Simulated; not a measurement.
**Run report: RbGdS$_{2}$, single-point calculation**

- system: RbGdS$_{2}$ (R-3m, 4 atoms in the cell)
- method: DFT LDA+U, scalar-relativistic, plane waves, PAW, Ueff = 6 eV on Gd f

The run did not end well. It belongs to a series of runs on one base structure; here: flat spin spiral, q = 0.5 H_2.

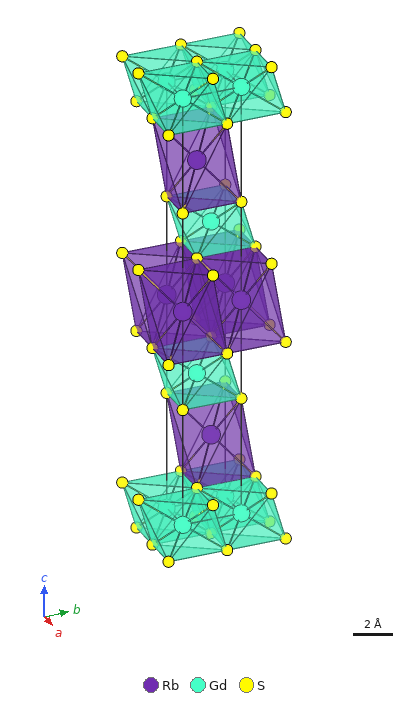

Fig. 1: The structure (polyhedral view of the cell 3 times as large as that of the calculation, set on its symmetry axes, seen slightly off an axis; polyhedra are completed across the faces of the cell). An atom can appear more than once, as a periodic image.

Input:
```yaml
crystal:
  lattice:
    - [2.055743137, 1.1868838535, 7.627792337]
    - [-2.055743137, 1.1868838535, 7.627792337]
    - [0.0, -2.373767707, 7.627792337]
  atoms:
    - { symbol: Rb, position: [0.5, 0.5, 0.5] }
    - { symbol: Gd, position: [0.0, 0.0, 0.0], spin: 7.68, spin_axis: [1.0, 0.0, 0.0] }
    - { symbol: S, position: [0.2694319895, 0.2694319895, 0.2694319895] }
    - { symbol: S, position: [0.7305680105, 0.7305680105, 0.7305680105] }
basis:
  ecutwfc: 420
  ecutrho_ratio: 4
kpoints:
  mp_grid: { grid: [6, 6, 6] }
hamiltonian:
  xc: lda
  hubbard: { sites: [{ species: Gd, l: f, u_eff: 6.0 }] }
scf:
  occupations: { method: gaussian, width: 0.05 }
  lower_state_search: "off"
output:
  forces: true
  stress: false
  eigenvalues: true
  populations: true
  hubbard: { sites: [{ species: Gd, l: f }] }
magnetization:
  noncollinear: true
  spin_orbit: false
  spin_spiral: { q: [0.40859622, 0.09140378, 0.25] }
```

Hardware: 4 threads of Intel Xeon @ 3.00GHz (Skylake/Cascade Lake), 16 GiB of memory available, shared host.

Command:
```bash
dft run input.yaml --threads 4 --pin off --max-ram 9216MiB --backend cpu --events-out ev --progress --plain --runs-dir out
```

The program's output:
```
Warning: magnetization.spin_spiral: disabling space-group detection — beside a Hubbard shell, its report or a lock it is not worked out which of the operations that keep the spiral keep those too, and one that does not would average them into another order's, and files of the run's orbitals state none, so no spatial operation reduces the k-mesh or symmetrises the density; of a planar spiral with no Hubbard correction or report and no files of its own orbitals, on a mesh that holds points beside their negatives, k and −k, whose spinors are each other's conjugates with the components exchanged, are solved as one point, and the moment along z is held at nought; crystal.symmetry.detect: false solves the whole mesh
basis.fft_grid_basis auto: the FFT boxes are laid along the combinations [[1, 0, -1], [0, 1, -1], [0, 0, 1]] of the cell's own vectors, 4.111, 4.111 and 7.989 Å long. The dense box has 32×32×60 points. Along the cell's own vectors, as sized, it would have 60×60×60, 3.52 times as many. basis.fft_grid_basis: typed keeps the cell's own vectors: state it where this run's energies or levels are differenced outside the engine with another run's, or held beside a run that keeps those vectors.
Rb: projections on atomic orbitals take those of the free atom [Ar 3d10] 4s2 4p6 5s1, of charge +0.00 (hamiltonian.pseudopotentials.projection_atoms); the dataset's partial waves leave at most 2.5e-6 of an orbital's norm unspanned inside its sphere
Gd: projections on atomic orbitals take those of the free atom [Kr 4d10] 4f7 5s2 5p6 5d1 6s2, of charge +0.00 (hamiltonian.pseudopotentials.projection_atoms); the dataset's partial waves leave at most 2.5e-4 of an orbital's norm unspanned inside its sphere
S: projections on atomic orbitals take those of the free atom [Ne] 3s2 3p4, of charge +0.00 (hamiltonian.pseudopotentials.projection_atoms); the dataset's partial waves leave at most 1.6e-7 of an orbital's norm unspanned inside its sphere
band count auto-derived: 52, from the close of a first SCF at 48 (N_el = 39.0; filled up to band 39; 48 by the electrons, moments and atoms)
Engine: dft, x86_64-unknown-linux-gnu
Pseudopotentials: kind: paw
Pseudopotential: Rb, paw, valence charge 9, recommended cutoff 420 eV (normal), Rb.paw
Pseudopotential: Gd, paw, valence charge 18, recommended cutoff 420 eV (normal), Gd.paw
Pseudopotential: S, paw, valence charge 6, recommended cutoff 420 eV (normal), S.paw
Functional definition: SPW92
  exchange = slater_x
  correlation = pw_c
Crystal: 4 atoms, lattice volume = 111.668 Å³
Basis set: ecut = 420 eV, 2197 PW (Γ), FFT grids on a1−a3, a2−a3, a3
Bands: 48, of which v1, the nominal top of the filled ones, is band 39 counted from 1 (38 counted from 0)
Symmetry: 1 space group operations
k-points: 216
Spin spiral: q = (0.40859622, 0.09140378, 0.25) of the reciprocal vectors; moments are told in the frame that turns with it, a site's in that at the site
Non-local potential: Rb, projectors of the file, l = 0: 3, l = 1: 2, l = 2: 2
Non-local potential: Gd, projectors of the file, l = 0: 3, l = 1: 2, l = 2: 2, l = 3: 3
Non-local potential: S, projectors of the file, l = 0: 2, l = 1: 2, l = 2: 2
PAW form: soft (Blöchl's): semilocal exchange-correlation on the pseudo side does not see the compensation charge
PAW frozen core: Rb, regenerated for the run's functional, and the local potential with it (the file was generated under x = pbe(κ = 0.804, μ = 0.2195149727645171), c = pbe(β = 0.06672455060314922))
PAW frozen core: Gd, regenerated for the run's functional, and the local potential with it (the file was generated under x = pbe(κ = 0.804, μ = 0.2195149727645171), c = pbe(β = 0.06672455060314922))
PAW frozen core: S, regenerated for the run's functional, and the local potential with it (the file was generated under x = pbe(κ = 0.804, μ = 0.2195149727645171), c = pbe(β = 0.06672455060314922))
PAW one-centre angular grid: Rb, 110 points (default); XC on 64 Gauss nodes
PAW one-centre angular grid: Gd, 590 points (default); XC on 64 Gauss nodes
PAW one-centre angular grid: S, 110 points (default); XC on 64 Gauss nodes
Initial density: superposition of atomic densities (chi_scale 0.1, normalization cell, long waves kept (reshape's long-wave potential 0.09 eV rms))
Starting moments: Σ|m| = 7.68 μB on 1 of 4 sites
Initial wavefunctions: pseudopotential atomic-orbital guess
Functional: x = slater, c = lda
iter 1 solved again at ethr=1.63e-3 eV; its pass at ethr=3.10e-3 eV (dr2=6.37e-1 eV) is discarded
SCF iter   1: F=—  HF=-14041.309848 eV  |F-HF|=—  |Δ(HF+E_count)|=         —  Δρ=2.70e-1  dr2=6.38e-1  dr2_m=1.88e1  ethr=1.63e-3  |M|=7.05e0 ∫|m|=7.45e0 μB  |m|>n=0.0e0 m-floor=0.0e0 τ_xc=1.0e-16  β_m=1.00  ⟨swp⟩=1.0  Hψ=67862  notcnv=0
preconditioner: auto → Resta (q_TF=auto, 2.290 Å⁻¹)  ε∞=4.8  [insulator: Δε(μ)=1.989 eV  Ē_g=10.178 eV  σ=0.050 eV  W_gap=1.00  n_scr=28 (ndim 8)  ℏωp=19.9 eV  f_vac=0.000  D(μ)=0.00/eV (n_scr^D=0)  ε∞_Penn≈4.8]
spin=Noncollinear: Resta preconditioning applied to the charge; magnetization (m_x, m_y, m_z) channels mix plain (no charge-response kernel on spin).
SCF iter   2: F=—  HF=-14038.675659 eV  |F-HF|=—  |Δ(HF+E_count)|=    2.63e0  Δρ=2.06e-2  dr2=3.37e-1  dr2_m=1.77e-1  ethr=1.63e-3  |M|=6.98e0 ∫|m|=7.27e0 μB  |m|>n=1.6e-5 m-floor=0.0e0 τ_xc=5.5e-17  β_m=0.30  ⟨swp⟩=4.8  Hψ=29032  notcnv=0  defer=97
SCF iter   3: F=—  HF=-14041.728212 eV  |F-HF|=—  |Δ(HF+E_count)|=    3.05e0  Δρ=1.56e-2  dr2=2.30e-2  dr2_m=1.19e-1  ethr=8.64e-4  |M|=6.97e0 ∫|m|=7.23e0 μB  |m|>n=0.0e0 m-floor=0.0e0 τ_xc=2.9e-17  β_m=0.30  ⟨swp⟩=4.2  Hψ=23907  notcnv=0  defer=292
SCF iter   4: F=—  HF=-14042.916522 eV  |F-HF|=—  |Δ(HF+E_count)|=    1.19e0  Δρ=1.05e-2  dr2=6.78e-3  dr2_m=5.15e-2  ethr=5.91e-5  |M|=6.96e0 ∫|m|=7.22e0 μB  |m|>n=0.0e0 m-floor=0.0e0 τ_xc=1.8e-17  β_m=0.30  ⟨swp⟩=7.1  Hψ=30808  notcnv=0  defer=702
SCF iter   5: F=—  HF=-14043.493423 eV  |F-HF|=—  |Δ(HF+E_count)|=   5.77e-1  Δρ=7.44e-3  dr2=1.40e-3  dr2_m=2.46e-2  ethr=1.74e-5  |M|=6.96e0 ∫|m|=7.20e0 μB  |m|>n=0.0e0 m-floor=0.0e0 τ_xc=1.2e-17  β_m=0.30  ⟨swp⟩=5.7  Hψ=22460  notcnv=0  defer=775
SCF iter   6: F=—  HF=-14043.774241 eV  |F-HF|=—  |Δ(HF+E_count)|=   2.81e-1  Δρ=5.30e-3  dr2=2.88e-4  dr2_m=1.18e-2  ethr=3.58e-6  |M|=6.96e0 ∫|m|=7.19e0 μB  |m|>n=0.0e0 m-floor=0.0e0 τ_xc=8.5e-18  β_m=0.30  ⟨swp⟩=4.0  Hψ=25233  notcnv=0  defer=805
SCF iter   7: F=—  HF=-14043.913626 eV  |F-HF|=—  |Δ(HF+E_count)|=   1.39e-1  Δρ=3.76e-3  dr2=7.93e-5  dr2_m=5.54e-3  ethr=7.38e-7  |M|=6.96e0 ∫|m|=7.18e0 μB  |m|>n=0.0e0 m-floor=0.0e0 τ_xc=6.4e-18  β_m=0.30  ⟨swp⟩=5.6  Hψ=28664  notcnv=0  defer=843
SCF iter   8: F=—  HF=-14043.982877 eV  |F-HF|=—  |Δ(HF+E_count)|=   6.93e-2  Δρ=2.69e-3  dr2=2.67e-5  dr2_m=2.78e-3  ethr=2.03e-7  |M|=6.96e0 ∫|m|=7.18e0 μB  |m|>n=0.0e0 m-floor=0.0e0 τ_xc=5.2e-18  β_m=0.30  ⟨swp⟩=3.2  Hψ=27069  notcnv=0  defer=929
SCF iter   9: F=—  HF=-14044.017483 eV  |F-HF|=—  |Δ(HF+E_count)|=   3.46e-2  Δρ=1.90e-3  dr2=7.94e-5  dr2_m=1.32e-3  ethr=6.86e-8  |M|=6.96e0 ∫|m|=7.17e0 μB  |m|>n=0.0e0 m-floor=0.0e0 τ_xc=4.4e-18  β_m=0.30  ⟨swp⟩=4.6  Hψ=29032  notcnv=0  defer=922
SCF iter  10: F=—  HF=-14044.034657 eV  |F-HF|=—  |Δ(HF+E_count)|=   1.72e-2  Δρ=1.37e-3  dr2=1.45e-6  dr2_m=6.98e-4  ethr=6.86e-8  |M|=6.96e0 ∫|m|=7.17e0 μB  |m|>n=0.0e0 m-floor=0.0e0 τ_xc=3.9e-18  β_m=0.30  ⟨swp⟩=3.1  Hψ=23963  notcnv=0  defer=925
SCF iter  11: F=—  HF=-14044.043321 eV  |F-HF|=—  |Δ(HF+E_count)|=   8.66e-3  Δρ=9.76e-4  dr2=4.96e-7  dr2_m=3.59e-4  ethr=3.71e-9  |M|=6.96e0 ∫|m|=7.17e0 μB  |m|>n=0.0e0 m-floor=0.0e0 τ_xc=3.6e-18  β_m=0.30  ⟨swp⟩=4.1  Hψ=30041  notcnv=0  defer=935
Mixer restart at iter 11: flushing history
spin-set hold released at iteration 11 (site moments contracting): the magnetisation degrees of freedom join the quasi-Newton model from the next iteration; the mixer history was flushed
SCF iter  12: F=—  HF=-14044.047621 eV  |F-HF|=—  |Δ(HF+E_count)|=   4.30e-3  Δρ=6.99e-4  dr2=1.90e-7  dr2_m=1.89e-4  ethr=1.27e-9  |M|=6.96e0 ∫|m|=7.17e0 μB  |m|>n=0.0e0 m-floor=0.0e0 τ_xc=3.5e-18  β_m=0.65  ⟨swp⟩=4.4  Hψ=32994  notcnv=0  defer=942
SCF iter  13: F=—  HF=-14044.051925 eV  |F-HF|=—  |Δ(HF+E_count)|=   4.30e-3  Δρ=1.37e-4  dr2=1.00e-5  dr2_m=4.98e-6  ethr=2.56e-10  |M|=6.95e0 ∫|m|=7.16e0 μB  |m|>n=0.0e0 m-floor=0.0e0 τ_xc=2.8e-18  β_m=0.63  ⟨swp⟩=23.4  Hψ=109139  notcnv=0
SCF iter  14: F=—  HF=-14044.051921 eV  |F-HF|=—  |Δ(HF+E_count)|=   4.55e-6  Δρ=4.39e-5  dr2=2.19e-7  dr2_m=5.84e-7  ethr=4.88e-10  |M|=6.95e0 ∫|m|=7.16e0 μB  |m|>n=0.0e0 m-floor=0.0e0 τ_xc=2.8e-18  β_m=0.63  ⟨swp⟩=4.0  Hψ=28652  notcnv=0
```

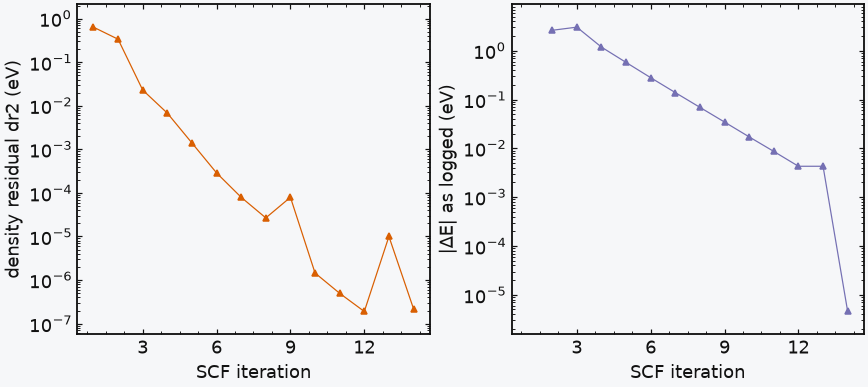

Fig. 2: Convergence of the self-consistent field: density residual dr2 and size of the energy change against the SCF iteration. The run ended after 14 iterations.

```
Error: SIGTERM received: cancelled by the caller after 14 completed SCF iterations
```

Outcome:

- outcome: stopped at the time limit
- space group (tolerance 0.01 Å): R-3m (166)
- wall time: 2.4 min (CPU time 9.2 min)
- peak memory: 3 GiB

Diagnosis:

The run was cut off by its time limit, so the output is incomplete.
